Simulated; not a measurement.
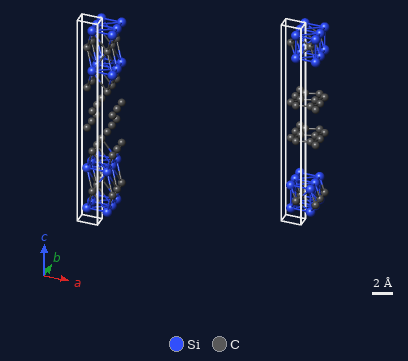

Two geometries of solid Si2C3 (a generated structure, set up in P-3m1) (coarse preliminary run), drawn at one scale. One is the start of a relaxation, the other its converged end. The picture is a ball-and-stick view of the cell of the calculation, repeated 2 × 3 × 1 with one cell outlined, seen slightly off an axis.

Theory: DFT PBE, scalar-relativistic, plane waves, PAW. Settings: plane-wave cutoff 420 eV; k-point mesh 6 × 6 × 1; occupations gaussian; smearing width 0.1 eV; no spin polarisation; cell and atoms relaxed; force threshold 0.04 eV/Å; at most 70 steps.

**Which of the two is the end point?**

The right one is the relaxed one. After 23 accepted moves (24 points after the start) the energy has fallen by 2577 meV per atom. The largest force component goes from 2.1 to 0.024 eV/Å. The pressure goes from −21.02 to −0.12 GPa. The SCF was repeated once at an unchanged geometry on a basis and grid sized afresh for the cell, which shifted the energy by 1.1 meV per atom at most. The largest moves relative to the cell, 1.73 Å, are those of Si atoms. Largest moves by element: Si 1.73 Å, C 1.24 Å. Cell: a = b 2.726 → 2.662 Å (−2.3 %), c 21.397 → 20.909 Å (−2.3 %). Volume −6.8 %. Near-neighbour distances that change, for instance: C–Si 2.656 → 5.292 Å, Si–Si 4.279 → 2.424 Å, C–C 2.656 → 1.537 Å, C–Si 2.656 → 1.898 Å. New near contacts form: C–C (2.66 → 1.54 Å). The space group stays P-3m1 (No. 164).

Limits of the set-up: the k-point mesh may be coarse for a cell with partly filled bands.

The PBE cell relaxation behind this (10 atoms in its input) needed 1.9 min (wall time) on one thread of Intel Xeon at 2.7 GHz, with a peak memory of 0.4 GiB. The command was `dft run input.yaml --threads 1 --pin off --max-ram 2560MiB --backend cpu --events-out ev --progress --plain --runs-dir out`. The host was shared with other jobs. The program was a development build.
